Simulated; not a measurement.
**Run report: Mo3Si, single-point calculation**

- system: Mo3Si (P6/mmm, 4 atoms in the cell)
- method: DFT, PBE, plane waves, PAW, no spin polarisation

The structure was made by swapping elements on the sites of another compound; it need not be a known phase.

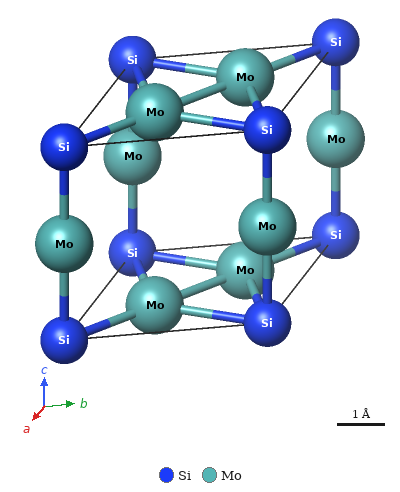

*The structure as given in the input (ball-and-stick view of the cell of the calculation, seen at an oblique angle).*

Near neighbours in the crystal (not all of them lie inside the picture): Si has 8 Mo at 2.30 to 2.54 Å; Mo has 2 Si at 2.30 Å; Mo has 3 Mo at 2.54 Å and 3 Si at 2.54 Å.

The input
```yaml
crystal:
  lattice:
    - [4.4014407271, 0.0, 0.0]
    - [-2.2007203636, 3.8117594829, 0.0]
    - [0.0, 0.0, 4.5968144681]
  atoms:
    - { symbol: Si, position: [0.0, 0.0, 0.0] }
    - { symbol: Mo, position: [0.0, 0.0, 0.5] }
    - { symbol: Mo, position: [0.3333333333, 0.6666666667, 0.0] }
    - { symbol: Mo, position: [0.6666666667, 0.3333333333, 0.0] }
basis:
  ecutwfc: "450 eV"
kpoints:
  mp_grid: { grid: [12, 12, 10] }
hamiltonian:
  xc: pbe
scf:
  occupations: { method: gaussian, width: 0.1 }
output:
  forces: true
  eigenvalues: true
  stress: true
```

Run on 1 thread of Intel Xeon (Granite Rapids), 176 GiB of memory available, shared host.

Run as:
```bash
dft run input.yaml --threads 1 --pin off --max-ram 2560MiB --backend cpu --events-out ev --progress --plain --runs-dir out
```

What the program printed
```
Engine: dft, x86_64-unknown-linux-gnu
Pseudopotentials: kind: paw
Pseudopotential: Si, paw, valence charge 4, recommended cutoff 420 eV (normal), Si.paw
Pseudopotential: Mo, paw, valence charge 14, recommended cutoff 420 eV (normal), Mo.paw
Functional definition: PBE
  parameter kappa = 0.804
  parameter beta = 0.06672455060314922
  exchange = pbe_x(kappa = kappa, mu = beta*pi^2/3)
  correlation = pbe_c(beta = beta)
Crystal: 4 atoms, lattice volume = 77.122 Å³
Basis set: ecut = 450 eV, 1665 PW (Γ), exchange–correlation on 64×64×64 points (8 copies of the dense FFT grid, shifted against one another)
Bands: 28, of which v1, the nominal top of the filled ones, is band 23 counted from 1 (22 counted from 0)
Symmetry: 24 space group operations
Space group: P6/mmm (ITA 191), of the structure as read, at distance tolerance 4.3e-5 Å
k-points: 114 of 1440
Non-local potential: Si, projectors of the file, l = 0: 2, l = 1: 2, l = 2: 2
Non-local potential: Mo, projectors of the file, l = 0: 3, l = 1: 2, l = 2: 2, l = 3: 1
PAW form: soft (Blöchl's): semilocal exchange-correlation on the pseudo side does not see the compensation charge
PAW one-centre angular grid: Si, 110 points (default); XC on 64 Gauss nodes
PAW one-centre angular grid: Mo, 590 points (default); XC on 64 Gauss nodes
Initial density: superposition of atomic densities (neutral atoms: chi_scale 0, normalization atom), corrected by the library's trained network
Initial wavefunctions: pseudopotential atomic-orbital guess
Functional: x = pbe(κ = 0.804, μ = 0.2195149727645171), c = pbe(β = 0.06672455060314922)
SCF iter   1: F=—  HF=-15499.719389 eV  |F-HF|=—  |Δ(HF+E_count)|=         —  Δρ=9.14e-3  dr2=6.64e-2  ethr=1.77e-3  ⟨swp⟩=5.3  Hψ=12530  notcnv=0
preconditioner: auto → Kerker (q_TF=auto, 2.503 Å⁻¹)  [metal: Δε(μ)=0.014 eV  Ē_g=4.062 eV  σ=0.100 eV  W_gap=0.08  n_scr=20 (ndim 8)  ℏωp=19.8 eV  f_vac=0.000  D(μ)=7.35/eV (n_scr^D=84)]
SCF iter   2: F=—  HF=-15499.713269 eV  |F-HF|=—  |Δ(HF+E_count)|=   6.12e-3  Δρ=5.17e-3  dr2=2.37e-2  ethr=1.44e-4  ⟨swp⟩=1.1  Hψ=4113  notcnv=0
SCF iter   3: F=—  HF=-15499.710077 eV  |F-HF|=—  |Δ(HF+E_count)|=   3.19e-3  Δρ=5.45e-4  dr2=1.96e-4  ethr=5.15e-5  ⟨swp⟩=2.0  Hψ=4292  notcnv=0
SCF iter   4: F=—  HF=-15499.710073 eV  |F-HF|=—  |Δ(HF+E_count)|=   3.22e-6  Δρ=1.49e-4  dr2=3.20e-5  ethr=4.26e-7  ⟨swp⟩=2.4  Hψ=5050  notcnv=0
SCF iter   5: F=—  HF=-15499.710082 eV  |F-HF|=—  |Δ(HF+E_count)|=   8.93e-6  Δρ=4.43e-5  dr2=3.12e-6  ethr=6.96e-8  ⟨swp⟩=2.0  Hψ=4387  notcnv=0
SCF iter   6: F=—  HF=-15499.710082 eV  |F-HF|=—  |Δ(HF+E_count)|=   3.48e-7  Δρ=1.56e-5  dr2=2.10e-7  ethr=6.77e-9  ⟨swp⟩=2.0  Hψ=3927  notcnv=0
SCF iter   7: F=-15499.710082 eV  HF=-15499.710082 eV  |F-HF|=7.63e-9  |Δ(HF+E_count)|=   1.86e-8  Δρ=4.69e-6  dr2=1.73e-8  ethr=2.17e-10  ⟨swp⟩=4.6  Hψ=10819  notcnv=0
the search or the solves at the SCF's close seem to have found levels that the self-consistency loop had missed (the run counts 1). By its estimate they hold under 1e-12 electrons; where the run keeps them, the occupations were computed again with them
SCF 1 converged in 7 iterations: F = -15499.710082 eV  dr2 = 1.73e-8
  greatest PAW one-centre occupation: 0.998 electrons in one spin orbital (limit 2), on the Mo atom at site 3 (counted from 0), in its partial waves of l = 0
SCF converged after 7 iterations
Free energy (F): -15499.710082 eV
Harris-Foulkes:  -15499.710082 eV  (|F-HF|=7.63e-9)
Internal energy: -15499.673300 eV  (E = F + TS)
E sigma→0 (E₀):  -15499.691691 eV
Entropy (-TS):   -0.036782 eV (-9.195 meV/atom)
Fermi energy:    13.522072 eV
--- Per-component energies (eV) ---
  E_band       = -430.852988
  E_kinetic    = 1364.486790
  E_local      = -3654.897369  (includes V_loc(G=0)·N_el)
  E_nonlocal   = 459.645971
  E_hartree    = 1283.000475
  E_xc         = -603.066699
  E_vxc        = -730.103400  (∫ρ·V_xc dr)
  E_paw        = -10118.106507  (= ΣΔE_a)
  E_vpaw       = -435.984638  (= ΣTr[D̂ρ^β])
  E_aug_tail   = 0.000062  (compensation charges beyond the density's cutoff)
  E_ewald      = -4230.736022
  E_smearing   = -0.036782  (= −TS)
  E_closure    = 0.000000  (closes the sum)
  Σ components = -15499.710082   (vs F -15499.710082, Δ=0.00e0)
--- Forces (eV/Å), atoms counted from 1 ---
  atom   1  Si    -0.00000000     0.00000000     0.00000000
  atom   2  Mo     0.00000000     0.00000000     0.00000000
  atom   3  Mo     0.00000000     0.00000000     0.00000000
  atom   4  Mo    -0.00000000    -0.00000000     0.00000000
  max |Σ_I F_I| component: 2.78e-17 eV/Å
--- Stress (GPa, compression-positive) ---
        0.007158       0.000000       0.000000
        0.000000       0.007158       0.000000
        0.000000       0.000000      -0.006495
  P = ⅓ Tr σ = 0.0026 GPa (0.026 kbar)
--- Band table (eV; the first three rows and the last of 114) ---
  k-point 0: bands = ["-47.4097", "-47.2704", "-46.9018", "-21.8003", "-21.8003", "-21.5601", "-21.4861", "-21.4861", "-21.3174", "-21.0489", "-20.6820", "-20.6820", "3.7131", "9.6267", "9.6267", "10.1812", "12.0259", "12.0259", "12.1618", "12.1618", "12.4373", "12.7331", "12.7331", "12.7738", "13.5775", "13.5775", "14.8044", "16.1096"]
  k-point 1: bands = ["-47.4095", "-47.2705", "-46.9018", "-21.8002", "-21.8002", "-21.5578", "-21.4858", "-21.4858", "-21.3213", "-21.0490", "-20.6823", "-20.6823", "3.7834", "9.5485", "9.5485", "10.2310", "11.8683", "11.9938", "11.9938", "12.1838", "12.1838", "12.8644", "12.8644", "13.1071", "13.6564", "13.6564", "14.8562", "16.0294"]
  k-point 2: bands = ["-47.4089", "-47.2708", "-46.9018", "-21.8002", "-21.8002", "-21.5514", "-21.4850", "-21.4850", "-21.3319", "-21.0494", "-20.6832", "-20.6832", "3.9809", "9.3733", "9.3733", "10.2760", "11.1765", "11.7221", "11.7221", "12.5922", "12.5922", "13.0154", "13.0154", "13.2819", "13.8919", "13.8919", "14.9985", "15.7964"]
  k-point 113: bands = ["-47.4073", "-47.0892", "-47.0892", "-21.9934", "-21.5070", "-21.4981", "-21.4981", "-21.2473", "-21.2473", "-21.1966", "-21.1966", "-20.4966", "5.5680", "8.5477", "9.5927", "9.5927", "11.5726", "11.5726", "11.8643", "11.8643", "12.1474", "12.2898", "13.4396", "13.4396", "13.8200", "13.8200", "16.1047", "16.4824"]
```

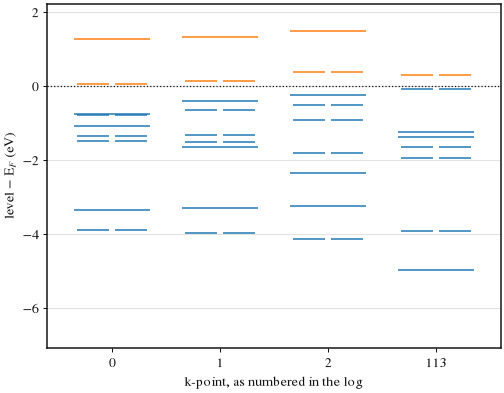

*Kohn–Sham levels near the Fermi level (dotted) at the few k-points that the log prints; levels within 0.02 eV of each other stand side by side.*

The system is metallic on the full mesh.

Results in brief

```csv
quantity,value
outcome,converged
space group (tolerance 0.01 Å),P6/mmm (191)
electrons treated,46
free energy,−15499.7101 eV
Fermi energy,13.522 eV
gap on the k-point mesh,none (metallic)
pressure,0.00 GPa
largest force (length of the vector),under 0.001 eV/Å
wall time,7.9 s
peak memory,0.51 GiB
```

Notes

Settings chosen away from the usual ones: basis.ecutwfc set to 450 eV (from 420).
